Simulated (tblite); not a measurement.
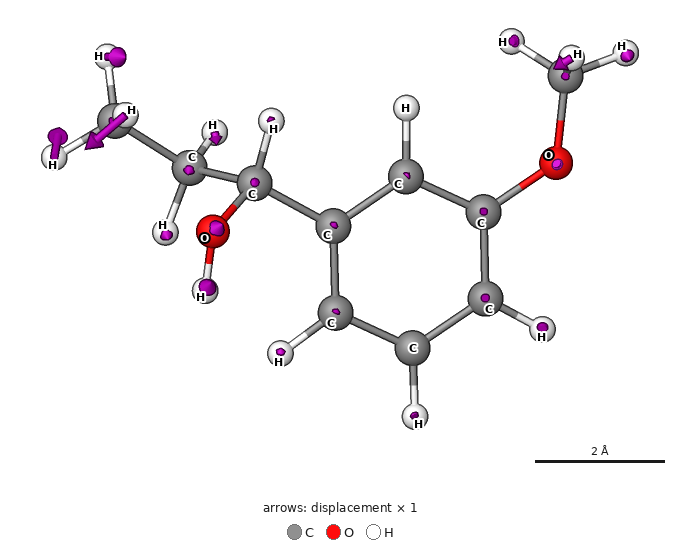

This is a relaxation of C10H14O2. The starting structure is drawn; purple arrows show the displacements, at their true length. The two geometries are superimposed by the best rigid fit.

The picture is a ball-and-stick view, seen face on.

Level of theory: GFN2-xTB geometry optimisation, gas phase in tblite 0.8.0. 

Which element moves most?

Hydrogen: up to 0.88 Å, against 0.34 Å for oxygen.

Describe the change and its energy.

The atom that moves furthest after the best rigid fit is an H atom (0.88 Å). Largest moves by element: H 0.88 Å, O 0.34 Å, C 0.16 Å. Near-neighbour distances that change, for instance: C–C 1.475 → 1.515 Å, C–O 1.383 → 1.411 Å, C–H 1.120 → 1.093 Å, C–H 1.075 → 1.092 Å. Among the angles between lasting bonds that change: C–O–C 128.0° → 118.8°, C–C–H 114.2° → 108.7°, C–C–C 106.2° → 111.6°. Among other motions, torsion angles change about C–C by about 45°. Over 84 geometry steps the energy falls by 55.1 kJ/mol.

The GFN2-xTB geometry optimisation behind this (26 atoms in its input) took 0.89 s (wall time) on one thread of Arm Neoverse V1, with a peak memory of 0.18 GiB. The host was shared with other jobs.
